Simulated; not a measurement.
**BrClGeH4: density, localisation and related maps**

```xyz
7

Ge   -0.6658    0.3264   -0.2783
Cl    0.2848   -1.6586    1.0314
H    -0.4561    0.8783   -1.6921
H    -0.8049    1.3396    0.8513
H    -1.8677   -0.6304   -0.3598
H     1.4428   -0.8271    0.6562
Br    2.0668    0.5718   -0.2087
```

A transition-state structure; geometry: PBE0-D4/def2-TZVP.

Method: RKS PBE0-D4/def2-TZVPP.

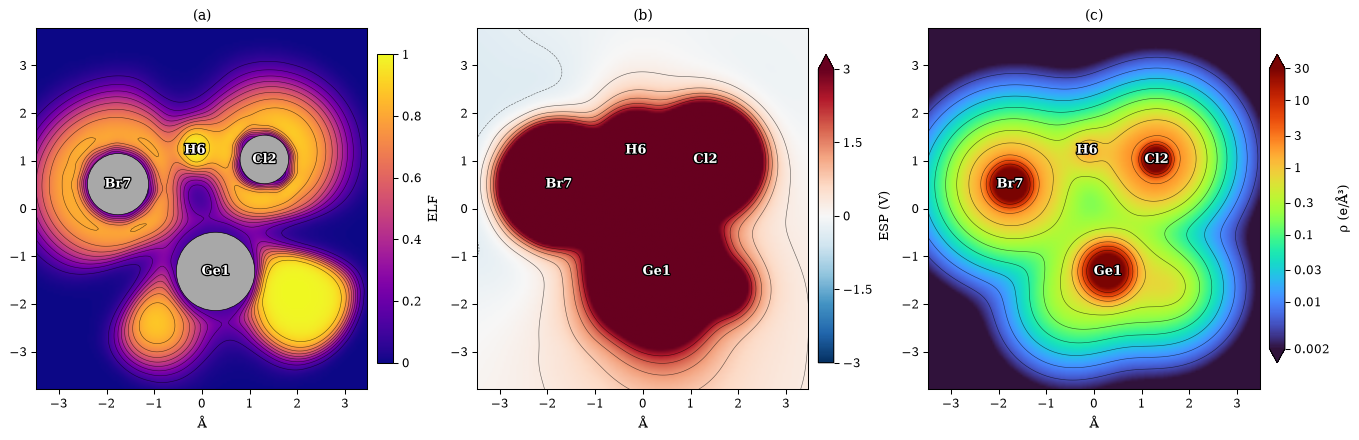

Figure 1. (a) ELF; (b) electrostatic potential; (c) electron density on the plane of atoms Ge1, Br7 and H6. Grey discs cover the atomic cores in the ELF map.

> Read the bonding off the picture.

The section cuts through Ge, Cl, H and Br sites. Ge–Cl (2.56 Å): ρ is about 0.36 e/Å³ halfway, with its minimum of 0.32 e/Å³ about 1.1 Å from Ge; the ELF peaks at about 0.85 in the valence shell of Cl, 0.9 Å from its nucleus, and is about 0.55 at the midpoint. Ge–Br (2.74 Å): ρ at the midpoint is about 0.32 e/Å³, with its minimum of 0.28 e/Å³ about 1.2 Å from Ge; the ELF peaks at about 0.80 in the valence shell of Br, 1.0 Å from its nucleus, and is about 0.60 at the midpoint. Cl–H (1.47 Å): ρ is about 1.6 e/Å³ halfway; the ELF climbs to about 0.95 towards the hydrogen, as it does in any bond to H. Br–H (1.76 Å): ρ at the midpoint is about 1 e/Å³; the ELF climbs to about 0.95 towards the hydrogen. The ELF also peaks beside Br7 and Cl2, away from the bonds: lone-pair regions. In this plane, outside the dense part of the molecule, the potential is most negative (−0.4 V) near Br7.

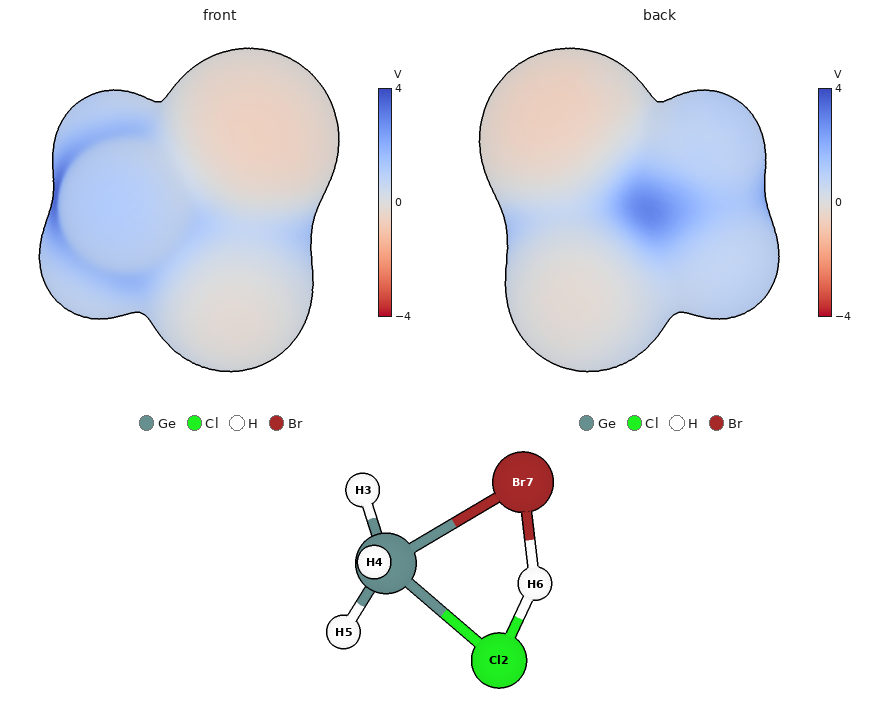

Figure 2. The electrostatic potential painted on the density surface at 0.004 e/bohr³, seen from the front and from behind; the colour scale runs from red (negative) to blue (positive). The bare structure is drawn below in the same view.

> Where is the surface potential most negative and most positive?

The most negative region (about −0.6 V, or −14 kcal/mol for a unit charge) lies over Br7, the most positive (about +3.1 V, or +71 kcal/mol for a unit charge) over Ge1.

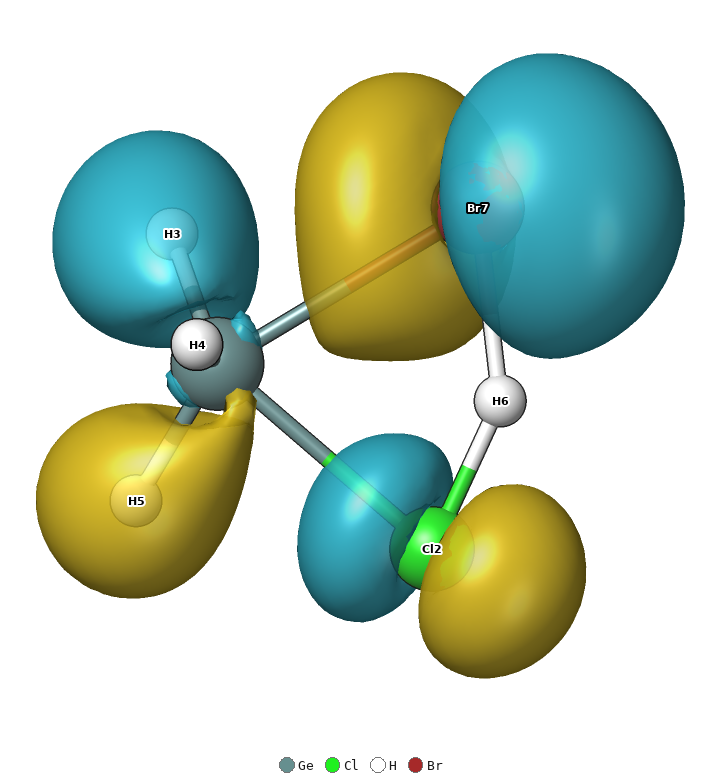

Figure 3. The HOMO at ±0.08 Å⁻³ᐟ² (yellow and cyan are the two phases), seen across its widest extent.

> Where does this orbital lie, and at what energy?

By Hirshfeld shares it lies mainly on Br7 (about 60 %), Cl2 (about 15 %), Ge1 (about 10 %), H3 (about 10 %) and H5 (about 5 %). Its energy is −8.08 eV.

Run time: the PBE0-D4/def2-TZVPP run behind this (7 atoms in its input) took 3.1 s (wall time) on 4 threads of Arm Neoverse V1. The command was `dft run in.yaml --threads 4 --pin off --events-out ev --progress --plain --max-ram 9574MiB`. The host was shared, and the program was a development build.
